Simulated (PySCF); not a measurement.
```xyz
19
charge 0, multiplicity 1
C     2.6320    0.2276   -0.3156
C     1.2530   -0.2610    0.0169
N     0.8478   -1.4493   -0.0300
C     0.2617    0.7745    0.4705
N    -1.1029    0.3606    0.3003
Si   -1.9734    0.9835   -1.0515
Si   -1.5199   -1.1759    1.0289
H     3.3301   -0.6009   -0.4252
H     2.9897    0.9020    0.4597
H     2.5976    0.7833   -1.2522
H     1.5249   -2.1537   -0.3121
H     0.4590    0.9396    1.5407
H     0.4492    1.7187   -0.0472
H    -1.6397    2.4133   -1.1139
H    -1.5978    0.3751   -2.3384
H    -3.3875    0.7651   -0.7792
H    -0.6494   -1.3630    2.1863
H    -2.8813   -0.9175    1.5341
H    -1.6028   -2.3127    0.1203
```

Geometry: an end point of a reaction path computed with GFN2-xTB.

Describe the molecule in this file.

Formula C3H12N2Si2. As SMILES it reads `[H]/N=C(\C)CN([SiH3])[SiH3]`. It has no ring. Among its groups: imine, Si–H bond, Si–N bond. Coordination, clear cases only: 2 C tetrahedral; 1 C trigonal planar; 1 N bent; 2 Si tetrahedral.

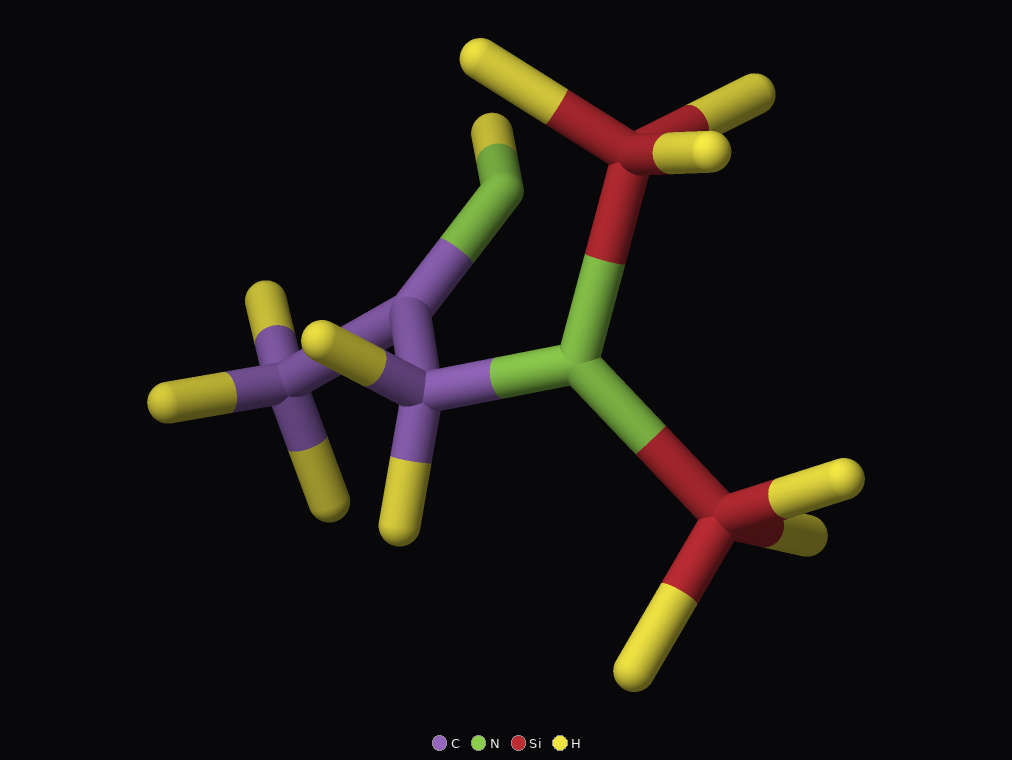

The PBE0/pcSseg-1 NMR shielding run behind this (19 atoms in its input) took 72 s on one thread of Intel Xeon at 2.5 GHz, with a peak memory of 0.93 GiB. The host was shared with other jobs, which can slow a run.
